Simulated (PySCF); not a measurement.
**C₄H₄BFO: core binding energies at several levels of theory**

How much do the core binding energies of C₄H₄BFO (`FBc1ccco1`) depend on the level of theory, and what does each level cost?

Computed with PySCF 2.14.0, with density-fitted response routines of our own, on a single molecule in the gas phase. Atoms count from 0, in the outputs and in this text.

## 1. The starting structure

11 atoms, charge 0, multiplicity 1; geometry from: GFN2-xTB. The atoms were then displaced at random by about 0.01 Å, so the start is not that level's minimum.

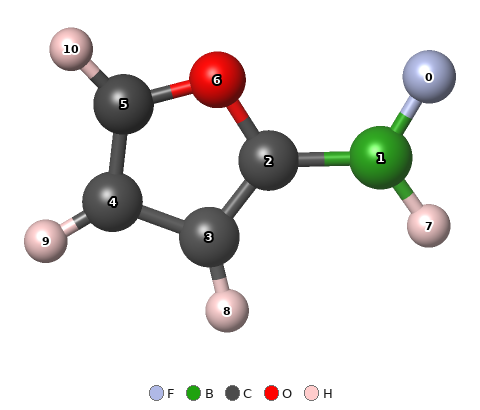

The starting geometry (fluorine light blue, boron green, carbon dark grey, oxygen red, hydrogen pink), atoms numbered.

## 2. Optimising the geometry at PBE0-D3(BJ)/def2-SVP

What the job is given:

```
{"job": {"xc": "PBE0", "basis": "def2-SVP", "d3": "d3bj", "grid": 1, "shake": 0.01, "kind": "geom"}, "charge": 0, "multiplicity": 1}
F      2.850780     1.053560    -0.154460
B      2.108230    -0.027450    -0.052700
C      0.563130     0.052550    -0.029720
C     -0.324130    -0.953310     0.081270
C     -1.626320    -0.355830     0.054320
C     -1.386500     0.997540    -0.053180
O     -0.070880     1.240030    -0.102150
H      2.709560    -1.034080     0.013730
H     -0.145120    -1.996320     0.184750
H     -2.581420    -0.831060     0.136900
H     -2.059220     1.828530    -0.094430
```

On the command line:

```console
OMP_NUM_THREADS=1 python probes_run.py task.json out
```

The driver reads the jobs from task.json and runs them one after another.

Output:

```text
step   0  E = -354.13247071  max force = 0.045450
step   1  E = -354.13668527  max force = 0.008867
step   2  E = -354.13685489  max force = 0.001303
step   3  E = -354.13688828  max force = 0.001815
step   4  E = -354.13690765  max force = 0.001685
step   5  E = -354.13690781  max force = 0.001788
step   6  E = -354.13690604  max force = 0.001373
step   7  E = -354.13691510  max force = 0.001016
step   8  E = -354.13691017  max force = 0.000503
step   9  E = -354.13691081  max force = 0.000384
optimisation converged
```

Wall time 51 s (1 thread of Arm Neoverse V1, shared host); peak memory 0.51 GiB.

The steps of the relaxation:

```tsv
step	energy from step 0 (eV)	largest force component (eV/Å)
0	0.0000	2.3371
1	-0.1147	0.4560
2	-0.1193	0.0670
3	-0.1202	0.0933
4	-0.1207	0.0866
5	-0.1207	0.0919
6	-0.1207	0.0706
7	-0.1209	0.0522
8	-0.1208	0.0259
9	-0.1208	0.0197
```

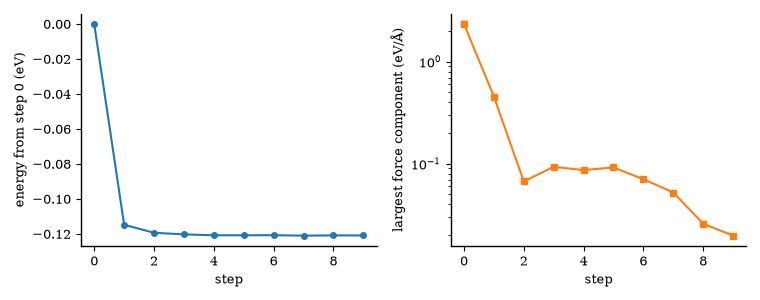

Energy and largest force along the relaxation.

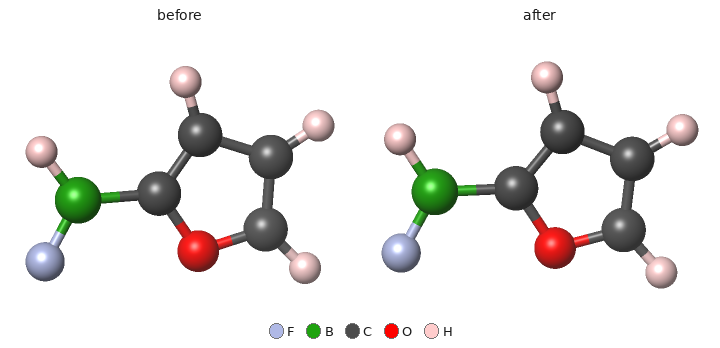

The geometry before (left) and after (right).

Close pairs (by a distance rule), those that changed most:

```tsv
bond	before (Å)	after (Å)	change (Å)
B1–H7	1.174	1.210	+0.035
C2–C3	1.346	1.380	+0.034
C3–H8	1.063	1.089	+0.025
C2–O6	1.348	1.368	+0.020
B1–C2	1.547	1.529	-0.019
C5–H10	1.070	1.088	+0.018
C4–H9	1.070	1.087	+0.017
C3–C4	1.433	1.418	-0.015
```

The end geometry stands in the next job.

```tsv
at the end point	value
point group (found at 0.08 Å tolerance)	Cs
rotational constants (GHz, main isotopes)	7.938, 1.881, 1.520
dipole moment (D)	2.58
```

## 3. Core-electron binding energies: SCAN, X2C

What the job is given:

```
{"job": {"kind": "xps"}, "charge": 0, "multiplicity": 1}
F      2.937019     1.394848    -0.409825
B      2.200038     0.312611    -0.212736
C      0.688692     0.429371    -0.014660
C     -0.272234    -0.534136     0.214293
C     -1.516268     0.134698     0.335604
C     -1.227508     1.464527     0.171017
O      0.074032     1.651024    -0.035996
H      2.750319    -0.764371    -0.192446
H     -0.085330    -1.604264     0.284643
H     -2.496490    -0.298997     0.518631
H     -1.849032     2.357728     0.178634
```

Level: delta-SCF UKS SCAN, pcX-2 on the ionised atom, pcseg-1 elsewhere, spin-free X2C.

Output:

```text
ground state, core basis on atom 0 (F), 149 functions
  cycle   1  E = -354.76355221  |g| = 6.47e-01
  cycle   2  E = -354.61876958  |g| = 1.17e+00
  cycle   3  E = -354.83217151  |g| = 1.41e-01
  cycle   4  E = -354.83572649  |g| = 6.44e-02
  cycle   5  E = -354.83659434  |g| = 3.04e-02
  cycle   6  E = -354.83680523  |g| = 1.16e-02
  cycle   7  E = -354.83683028  |g| = 3.54e-03
  cycle   8  E = -354.83683439  |g| = 1.33e-03
  cycle   9  E = -354.83683415  |g| = 2.70e-04
  E(ground) = -354.84612493 Eh
hole in F 1s of atom 0
  cycle   1  E = -328.48047321  |g| = 2.58e+00
  cycle   2  E = -328.16776257  |g| = 2.18e+00
  cycle   3  E = -329.12404909  |g| = 6.41e-01
  cycle   4  E = -329.10131767  |g| = 6.47e-01
  cycle   5  E = -329.36897475  |g| = 1.01e-01
  cycle   6  E = -329.37090262  |g| = 9.36e-02
  cycle   7  E = -329.37555476  |g| = 2.85e-02
  cycle   8  E = -329.37589727  |g| = 9.43e-03
  cycle   9  E = -329.37594465  |g| = 2.74e-03
  cycle  10  E = -329.37595099  |g| = 5.02e-04
  cycle  11  E = -329.37595145  |g| = 2.78e-04
  E(ion) = -329.39157929 Eh   <S^2> = 0.7564   hole on atom = 1.000   binding energy = 692.653 eV
ground state, core basis on atom 1 (B), 149 functions
  cycle   1  E = -354.78835327  |g| = 1.15e-01
  cycle   2  E = -354.78424828  |g| = 1.91e-01
  cycle   3  E = -354.79006919  |g| = 1.49e-02
  cycle   4  E = -354.79006149  |g| = 1.46e-02
  cycle   5  E = -354.79011684  |g| = 2.74e-03
  cycle   6  E = -354.79012056  |g| = 6.13e-04
  cycle   7  E = -354.79011940  |g| = 2.92e-04
  E(ground) = -354.79721491 Eh
hole in B 1s of atom 1
  cycle   1  E = -347.13550275  |g| = 1.16e+00
  cycle   2  E = -345.51971568  |g| = 1.90e+00
  cycle   3  E = -347.24507186  |g| = 6.68e-01
  cycle   4  E = -347.44766073  |g| = 4.15e-01
  cycle   5  E = -347.54068818  |g| = 1.61e-01
  cycle   6  E = -347.55053416  |g| = 5.62e-02
  cycle   7  E = -347.55183501  |g| = 3.38e-02
  cycle   8  E = -347.55262308  |g| = 2.08e-02
  cycle   9  E = -347.55315691  |g| = 1.27e-02
  cycle  10  E = -347.55339330  |g| = 9.26e-03
  cycle  11  E = -347.55351475  |g| = 6.29e-03
  cycle  12  E = -347.55353915  |g| = 4.59e-03
  cycle  13  E = -347.55355291  |g| = 1.05e-03
  cycle  14  E = -347.55355495  |g| = 8.18e-04
  cycle  15  E = -347.55355587  |g| = 6.11e-04
  cycle  16  E = -347.55355639  |g| = 3.55e-04
  E(ion) = -347.56212254 Eh   <S^2> = 0.9930   hole on atom = 1.000   binding energy = 196.877 eV
ground state, core basis on atom 2 (C), 149 functions
  cycle   1  E = -354.79693428  |g| = 5.94e-02
  cycle   2  E = -354.79685042  |g| = 2.90e-02
  cycle   3  E = -354.79678587  |g| = 3.31e-02
  cycle   4  E = -354.79701859  |g| = 6.54e-03
  cycle   5  E = -354.79702902  |g| = 2.01e-03
  cycle   6  E = -354.79702726  |g| = 4.47e-04
  E(ground) = -354.80453936 Eh
hole in C 1s of atom 2
  cycle   1  E = -343.50865961  |g| = 1.52e+00
  cycle   2  E = -342.13816591  |g| = 2.26e+00
  cycle   3  E = -343.93161406  |g| = 5.63e-01
  cycle   4  E = -343.98683061  |g| = 4.32e-01
  cycle   5  E = -344.08270609  |g| = 1.10e-01
  cycle   6  E = -344.08683632  |g| = 6.23e-02
  cycle   7  E = -344.08860156  |g| = 2.08e-02
  cycle   8  E = -344.08877414  |g| = 7.29e-03
  cycle   9  E = -344.08881944  |g| = 3.12e-03
  cycle  10  E = -344.08884335  |g| = 2.82e-03
  cycle  11  E = -344.08885777  |g| = 1.94e-03
  cycle  12  E = -344.08887422  |g| = 9.76e-04
  cycle  13  E = -344.08887848  |g| = 3.76e-04
  E(ion) = -344.09438269 Eh   <S^2> = 0.7839   hole on atom = 1.000   binding energy = 291.438 eV
ground state, core basis on atom 3 (C), 149 functions
  cycle   1  E = -354.79489769  |g| = 6.08e-02
  cycle   2  E = -354.79462112  |g| = 4.18e-02
  cycle   3  E = -354.79471006  |g| = 3.58e-02
  cycle   4  E = -354.79501910  |g| = 1.04e-02
  cycle   5  E = -354.79504865  |g| = 1.29e-03
  cycle   6  E = -354.79504892  |g| = 6.04e-04
  cycle   7  E = -354.79504980  |g| = 2.10e-04
  E(ground) = -354.80226374 Eh
hole in C 1s of atom 3
  cycle   1  E = -343.52486664  |g| = 1.51e+00
  cycle   2  E = -342.55698029  |g| = 2.02e+00
  cycle   3  E = -343.92643204  |g| = 6.26e-01
  cycle   4  E = -344.00456043  |g| = 4.79e-01
  cycle   5  E = -344.10049671  |g| = 1.05e-01
  cycle   6  E = -344.10416820  |g| = 4.19e-02
  cycle   7  E = -344.10488868  |g| = 1.73e-02
  cycle   8  E = -344.10503203  |g| = 9.67e-03
  cycle   9  E = -344.10509951  |g| = 5.26e-03
  cycle  10  E = -344.10512973  |g| = 3.21e-03
  cycle  11  E = -344.10515921  |g| = 1.66e-03
  cycle  12  E = -344.10516774  |g| = 1.27e-03
  cycle  13  E = -344.10516979  |g| = 7.91e-04
  cycle  14  E = -344.10517082  |g| = 2.48e-04
  E(ion) = -344.11145952 Eh   <S^2> = 0.7933   hole on atom = 1.000   binding energy = 290.912 eV
ground state, core basis on atom 4 (C), 149 functions
  cycle   1  E = -354.79557474  |g| = 5.99e-02
  cycle   2  E = -354.79532243  |g| = 3.91e-02
  cycle   3  E = -354.79539824  |g| = 3.44e-02
  cycle   4  E = -354.79568514  |g| = 9.78e-03
  cycle   5  E = -354.79571204  |g| = 7.79e-04
  cycle   6  E = -354.79571213  |g| = 4.88e-04
  E(ground) = -354.80261002 Eh
hole in C 1s of atom 4
  cycle   1  E = -343.53164054  |g| = 1.51e+00
  cycle   2  E = -342.57615801  |g| = 2.00e+00
  cycle   3  E = -343.89892463  |g| = 6.66e-01
  cycle   4  E = -344.00051410  |g| = 4.86e-01
  cycle   5  E = -344.10433977  |g| = 9.53e-02
  cycle   6  E = -344.10751142  |g| = 3.38e-02
  cycle   7  E = -344.10804131  |g| = 1.39e-02
  cycle   8  E = -344.10815365  |g| = 7.99e-03
  cycle   9  E = -344.10821810  |g| = 3.80e-03
  cycle  10  E = -344.10826287  |g| = 3.13e-03
  cycle  11  E = -344.10827812  |g| = 1.78e-03
  cycle  12  E = -344.10828354  |g| = 7.78e-04
  cycle  13  E = -344.10828527  |g| = 4.60e-04
  E(ion) = -344.11405821 Eh   <S^2> = 0.7898   hole on atom = 1.000   binding energy = 290.850 eV
ground state, core basis on atom 5 (C), 149 functions
  cycle   1  E = -354.79744937  |g| = 5.99e-02
  cycle   2  E = -354.79722493  |g| = 3.70e-02
  cycle   3  E = -354.79720401  |g| = 3.82e-02
  cycle   4  E = -354.79754841  |g| = 1.11e-02
  cycle   5  E = -354.79757883  |g| = 1.00e-03
  cycle   6  E = -354.79757768  |g| = 5.77e-04
  cycle   7  E = -354.79757777  |g| = 9.50e-05
  E(ground) = -354.80453373 Eh
hole in C 1s of atom 5
  cycle   1  E = -343.47853252  |g| = 1.51e+00
  cycle   2  E = -341.24734720  |g| = 2.61e+00
  cycle   3  E = -343.83791851  |g| = 6.81e-01
  cycle   4  E = -343.92792922  |g| = 5.57e-01
  cycle   5  E = -344.05491362  |g| = 1.47e-01
  cycle   6  E = -344.05980538  |g| = 9.23e-02
  cycle   7  E = -344.06395443  |g| = 2.28e-02
  cycle   8  E = -344.06421647  |g| = 1.26e-02
  cycle   9  E = -344.06431388  |g| = 5.02e-03
  cycle  10  E = -344.06437403  |g| = 3.81e-03
  cycle  11  E = -344.06441795  |g| = 2.83e-03
  cycle  12  E = -344.06444495  |g| = 1.45e-03
  cycle  13  E = -344.06445081  |g| = 9.53e-04
  cycle  14  E = -344.06445432  |g| = 5.79e-04
  cycle  15  E = -344.06445506  |g| = 3.27e-04
  E(ion) = -344.07014163 Eh   <S^2> = 0.8042   hole on atom = 1.000   binding energy = 292.098 eV
ground state, core basis on atom 6 (O), 149 functions
  cycle   1  E = -354.82184886  |g| = 1.04e-01
  cycle   2  E = -354.81921438  |g| = 1.24e-01
  cycle   3  E = -354.82134589  |g| = 6.94e-02
  cycle   4  E = -354.82233285  |g| = 1.23e-02
  cycle   5  E = -354.82237512  |g| = 1.84e-03
  cycle   6  E = -354.82237561  |g| = 9.69e-04
  cycle   7  E = -354.82237676  |g| = 2.01e-04
  E(ground) = -354.82762871 Eh
hole in O 1s of atom 6
  cycle   1  E = -334.13855016  |g| = 2.23e+00
  cycle   2  E = -333.11270658  |g| = 2.50e+00
  cycle   3  E = -334.64271209  |g| = 8.03e-01
  cycle   4  E = -334.73405294  |g| = 6.31e-01
  cycle   5  E = -334.96598063  |g| = 8.66e-02
  cycle   6  E = -334.96897522  |g| = 3.10e-02
  cycle   7  E = -334.96917783  |g| = 2.24e-02
  cycle   8  E = -334.96943381  |g| = 6.05e-03
  cycle   9  E = -334.96945195  |g| = 2.74e-03
  cycle  10  E = -334.96945616  |g| = 1.06e-03
  cycle  11  E = -334.96945791  |g| = 6.62e-04
  cycle  12  E = -334.96945834  |g| = 3.72e-04
  E(ion) = -334.97506298 Eh   <S^2> = 0.7633   hole on atom = 1.000   binding energy = 540.216 eV
```

Wall time 50 s (1 thread of Arm Neoverse V1, shared host); peak memory 0.51 GiB.

The holes in one table. −ε is the ground-state orbital energy:

```tsv
hole	stands for	environment	ΔSCF (eV)	−ε (eV)	⟨S²⟩
F1s on F0	F0	fluorine bonded to B	692.65	666.8	0.756
B1s on B1	B1	boron bonded to C, F, H	196.88 (doubtful)	181.4	0.993
C1s on C2	C2	substituted aromatic carbon next to the ring oxygen	291.44	274.8	0.784
C1s on C3	C3	aromatic CH	290.91	274.3	0.793
C1s on C4	C4	aromatic CH	290.85	274.2	0.790
C1s on C5	C5	aromatic CH next to the ring oxygen	292.10	275.7	0.804
O1s on O6	O6	aromatic ring oxygen	540.22	518.8	0.763
```

Doubtful: the ion did not converge, its hole moved, or its ⟨S²⟩ is well above 0.75.

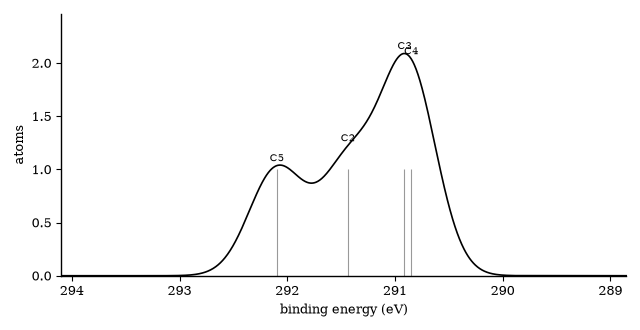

The C1s photoelectron lines, weighted by the number of atoms. Lines are broadened to a width of 0.60 eV (Gaussian).

## 4. X-ray photoelectron lines: B3LYP, X2C

Settings changed since step 3:

```diff
@@ -1,2 +1,2 @@
-{"job": {"kind": "xps"}, "charge": 0, "multiplicity": 1}
+{"job": {"kind": "xps", "xc": "B3LYP"}, "charge": 0, "multiplicity": 1}
 F      2.937019     1.394848    -0.409825
```

Method: delta-SCF UKS B3LYP, pcX-2 on the ionised atom, pcseg-1 elsewhere, spin-free X2C.

Output:

```text
ground state, core basis on atom 0 (F), 149 functions
  cycle   1  E = -354.92507228  |g| = 6.18e-01
  cycle   2  E = -354.82235153  |g| = 1.04e+00
  cycle   3  E = -354.99045617  |g| = 9.36e-02
  cycle   4  E = -354.99168389  |g| = 5.74e-02
  cycle   5  E = -354.99246938  |g| = 1.67e-02
  cycle   6  E = -354.99252893  |g| = 5.61e-03
  cycle   7  E = -354.99253504  |g| = 1.28e-03
  cycle   8  E = -354.99253586  |g| = 2.92e-04
  E(ground) = -354.99259654 Eh
hole in F 1s of atom 0
  cycle   1  E = -328.64602716  |g| = 2.60e+00
  cycle   2  E = -328.54884034  |g| = 2.12e+00
  cycle   3  E = -329.43101498  |g| = 4.64e-01
  cycle   4  E = -329.40763216  |g| = 4.80e-01
  cycle   5  E = -329.54763239  |g| = 4.71e-02
  cycle   6  E = -329.54834738  |g| = 3.52e-02
  cycle   7  E = -329.54899201  |g| = 7.41e-03
  cycle   8  E = -329.54901986  |g| = 2.66e-03
  cycle   9  E = -329.54902282  |g| = 1.09e-03
  cycle  10  E = -329.54902351  |g| = 1.21e-04
  E(ion) = -329.54901150 Eh   <S^2> = 0.7544   hole on atom = 1.000   binding energy = 692.355 eV
ground state, core basis on atom 1 (B), 149 functions
  cycle   1  E = -354.94030737  |g| = 7.07e-02
  cycle   2  E = -354.93934036  |g| = 1.00e-01
  cycle   3  E = -354.94092443  |g| = 8.52e-03
  cycle   4  E = -354.94093103  |g| = 5.49e-03
  cycle   5  E = -354.94093820  |g| = 9.13e-04
  cycle   6  E = -354.94093718  |g| = 2.04e-04
  E(ground) = -354.94067109 Eh
hole in B 1s of atom 1
  cycle   1  E = -347.27143502  |g| = 1.16e+00
  cycle   2  E = -345.90092386  |g| = 1.79e+00
  cycle   3  E = -347.44997100  |g| = 6.01e-01
  cycle   4  E = -347.63909466  |g| = 3.03e-01
  cycle   5  E = -347.68389650  |g| = 1.18e-01
  cycle   6  E = -347.68923185  |g| = 2.79e-02
  cycle   7  E = -347.68970014  |g| = 9.94e-03
  cycle   8  E = -347.68981739  |g| = 8.18e-03
  cycle   9  E = -347.68991894  |g| = 3.96e-03
  cycle  10  E = -347.69001661  |g| = 3.43e-03
  cycle  11  E = -347.69009114  |g| = 1.93e-03
  cycle  12  E = -347.69009485  |g| = 8.05e-04
  cycle  13  E = -347.69009436  |g| = 4.12e-04
  E(ion) = -347.68986168 Eh   <S^2> = 0.8480   hole on atom = 1.000   binding energy = 197.305 eV
ground state, core basis on atom 2 (C), 149 functions
  cycle   1  E = -354.94576226  |g| = 4.91e-02
  cycle   2  E = -354.94547192  |g| = 4.63e-02
  cycle   3  E = -354.94584857  |g| = 2.10e-02
  cycle   4  E = -354.94594332  |g| = 5.32e-03
  cycle   5  E = -354.94594929  |g| = 1.12e-03
  cycle   6  E = -354.94594983  |g| = 2.79e-04
  E(ground) = -354.94600636 Eh
hole in C 1s of atom 2
  cycle   1  E = -343.66192313  |g| = 1.53e+00
  cycle   2  E = -342.61248214  |g| = 2.11e+00
  cycle   3  E = -344.14132266  |g| = 4.39e-01
  cycle   4  E = -344.18658072  |g| = 3.04e-01
  cycle   5  E = -344.23174764  |g| = 7.09e-02
  cycle   6  E = -344.23370017  |g| = 2.89e-02
  cycle   7  E = -344.23406334  |g| = 9.82e-03
  cycle   8  E = -344.23409957  |g| = 2.88e-03
  cycle   9  E = -344.23410582  |g| = 7.74e-04
  cycle  10  E = -344.23410725  |g| = 3.47e-04
  E(ion) = -344.23424902 Eh   <S^2> = 0.7639   hole on atom = 1.000   binding energy = 291.482 eV
ground state, core basis on atom 3 (C), 149 functions
  cycle   1  E = -354.94419321  |g| = 4.54e-02
  cycle   2  E = -354.94400004  |g| = 3.44e-02
  cycle   3  E = -354.94411410  |g| = 2.64e-02
  cycle   4  E = -354.94428221  |g| = 6.05e-03
  cycle   5  E = -354.94428923  |g| = 5.95e-04
  cycle   6  E = -354.94428973  |g| = 2.00e-04
  E(ground) = -354.94430242 Eh
hole in C 1s of atom 3
  cycle   1  E = -343.67859303  |g| = 1.52e+00
  cycle   2  E = -342.90772728  |g| = 1.92e+00
  cycle   3  E = -344.15055701  |g| = 4.77e-01
  cycle   4  E = -344.19342942  |g| = 3.68e-01
  cycle   5  E = -344.24852378  |g| = 6.40e-02
  cycle   6  E = -344.25003222  |g| = 1.92e-02
  cycle   7  E = -344.25019572  |g| = 6.43e-03
  cycle   8  E = -344.25021750  |g| = 3.07e-03
  cycle   9  E = -344.25022677  |g| = 1.39e-03
  cycle  10  E = -344.25022895  |g| = 1.09e-03
  cycle  11  E = -344.25023079  |g| = 2.87e-04
  E(ion) = -344.25029013 Eh   <S^2> = 0.7660   hole on atom = 1.000   binding energy = 290.999 eV
ground state, core basis on atom 4 (C), 149 functions
  cycle   1  E = -354.94465796  |g| = 4.37e-02
  cycle   2  E = -354.94459914  |g| = 2.28e-02
  cycle   3  E = -354.94463647  |g| = 1.88e-02
  cycle   4  E = -354.94471860  |g| = 3.94e-03
  cycle   5  E = -354.94472184  |g| = 3.73e-04
  E(ground) = -354.94450229 Eh
hole in C 1s of atom 4
  cycle   1  E = -343.68541331  |g| = 1.52e+00
  cycle   2  E = -342.94105263  |g| = 1.90e+00
  cycle   3  E = -344.14062207  |g| = 5.02e-01
  cycle   4  E = -344.19028167  |g| = 3.81e-01
  cycle   5  E = -344.25179015  |g| = 6.06e-02
  cycle   6  E = -344.25313718  |g| = 1.90e-02
  cycle   7  E = -344.25330331  |g| = 6.03e-03
  cycle   8  E = -344.25332193  |g| = 2.62e-03
  cycle   9  E = -344.25332803  |g| = 8.65e-04
  cycle  10  E = -344.25333069  |g| = 5.07e-04
  cycle  11  E = -344.25333095  |g| = 3.14e-04
  E(ion) = -344.25302676 Eh   <S^2> = 0.7639   hole on atom = 1.000   binding energy = 290.930 eV
ground state, core basis on atom 5 (C), 149 functions
  cycle   1  E = -354.94649449  |g| = 4.66e-02
  cycle   2  E = -354.94626095  |g| = 3.86e-02
  cycle   3  E = -354.94650050  |g| = 2.20e-02
  cycle   4  E = -354.94662035  |g| = 4.32e-03
  cycle   5  E = -354.94662374  |g| = 5.01e-04
  cycle   6  E = -354.94662427  |g| = 2.16e-04
  E(ground) = -354.94648522 Eh
hole in C 1s of atom 5
  cycle   1  E = -343.63126143  |g| = 1.52e+00
  cycle   2  E = -342.42038351  |g| = 2.19e+00
  cycle   3  E = -344.10883907  |g| = 4.46e-01
  cycle   4  E = -344.14810892  |g| = 3.46e-01
  cycle   5  E = -344.20704806  |g| = 7.52e-02
  cycle   6  E = -344.20896871  |g| = 2.22e-02
  cycle   7  E = -344.20914078  |g| = 8.43e-03
  cycle   8  E = -344.20917080  |g| = 4.94e-03
  cycle   9  E = -344.20918631  |g| = 1.71e-03
  cycle  10  E = -344.20919084  |g| = 1.21e-03
  cycle  11  E = -344.20919270  |g| = 4.19e-04
  E(ion) = -344.20895438 Eh   <S^2> = 0.7690   hole on atom = 1.000   binding energy = 292.183 eV
ground state, core basis on atom 6 (O), 149 functions
  cycle   1  E = -354.97016870  |g| = 7.10e-02
  cycle   2  E = -354.96956370  |g| = 6.65e-02
  cycle   3  E = -354.97004548  |g| = 4.12e-02
  cycle   4  E = -354.97036249  |g| = 5.69e-03
  cycle   5  E = -354.97037013  |g| = 5.52e-04
  cycle   6  E = -354.97036989  |g| = 1.76e-04
  E(ground) = -354.97047127 Eh
hole in O 1s of atom 6
  cycle   1  E = -334.29956262  |g| = 2.24e+00
  cycle   2  E = -333.55408029  |g| = 2.40e+00
  cycle   3  E = -334.96048980  |g| = 5.94e-01
  cycle   4  E = -335.00091830  |g| = 4.77e-01
  cycle   5  E = -335.12494334  |g| = 5.29e-02
  cycle   6  E = -335.12594712  |g| = 1.26e-02
  cycle   7  E = -335.12599548  |g| = 7.61e-03
  cycle   8  E = -335.12602455  |g| = 1.86e-03
  cycle   9  E = -335.12602645  |g| = 5.40e-04
  cycle  10  E = -335.12602707  |g| = 2.62e-04
  E(ion) = -335.12617557 Eh   <S^2> = 0.7575   hole on atom = 1.000   binding energy = 539.991 eV
```

It took 56 s on 1 thread of Arm Neoverse V1, shared host; peak memory 0.59 GiB.

The holes in one table. −ε is the ground-state orbital energy:

```tsv
hole	stands for	environment	ΔSCF (eV)	−ε (eV)	⟨S²⟩
F1s on F0	F0	fluorine bonded to B	692.36	672.2	0.754
B1s on B1	B1	boron bonded to C, F, H	197.30	185.0	0.848
C1s on C2	C2	substituted aromatic carbon next to the ring oxygen	291.48	278.1	0.764
C1s on C3	C3	aromatic CH	291.00	277.6	0.766
C1s on C4	C4	aromatic CH	290.93	277.5	0.764
C1s on C5	C5	aromatic CH next to the ring oxygen	292.18	279.0	0.769
O1s on O6	O6	aromatic ring oxygen	539.99	523.1	0.757
```

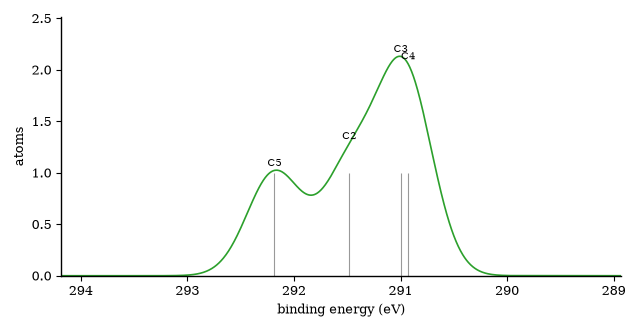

The C1s photoelectron lines, weighted by the number of atoms. Lines are broadened to a width of 0.60 eV (Gaussian).

(Continued in part 2 of 4.)
